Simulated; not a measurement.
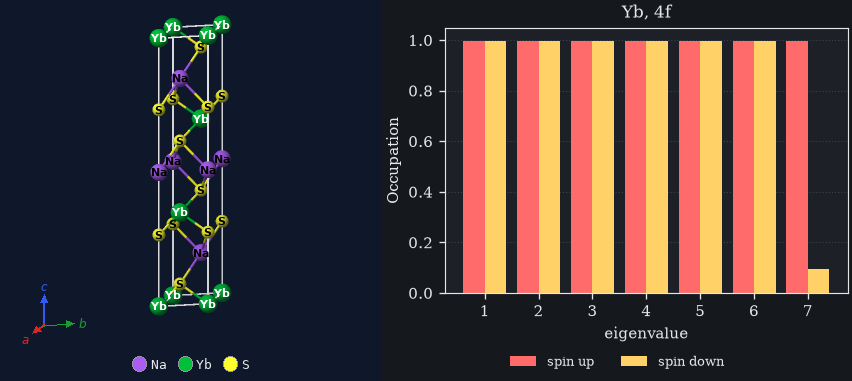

Eigenvalues of the local occupation matrix of the f shell (Löwdin-orthogonalised atomic projectors). The structure is drawn too.

System: NaYbS₂, space group R-3m, 4 atoms in the cell, NaFeO2 type; a = 7.29 Å, b = 7.29 Å, c = 7.29 Å, α = 30.44°, β = 30.44°, γ = 30.44°.

Level of theory: DFT PBE+U, scalar-relativistic, plane waves, PAW, Ueff = 6 eV on Yb f, spin-polarised, 8×8×8 k mesh, 420 eV cutoff.

### What configuration do these occupations show?

Counting eigenvalues over 0.6 as filled, Yb has 13 filled f states (f¹³), 7 up and 6 down; the eigenvalues sum to 13.1. The small eigenvalues come from mixing with neighbours' orbitals.

The atoms aren't at rest in this cell (largest force 1.4 eV/Å), so the relaxed material can differ. The cell is at 5 GPa in this functional. Spin-orbit coupling is left out, which matters for Yb. Open shells can settle in several states, and this one need not be the lowest.

Cost: a run of the PBE+U single point behind this (4 atoms in its input) needed 9 s (wall time) on 4 threads of Arm Neoverse V1, with a peak memory of 0.69 GiB. The host was shared, so the time is rough. The program was a development build.
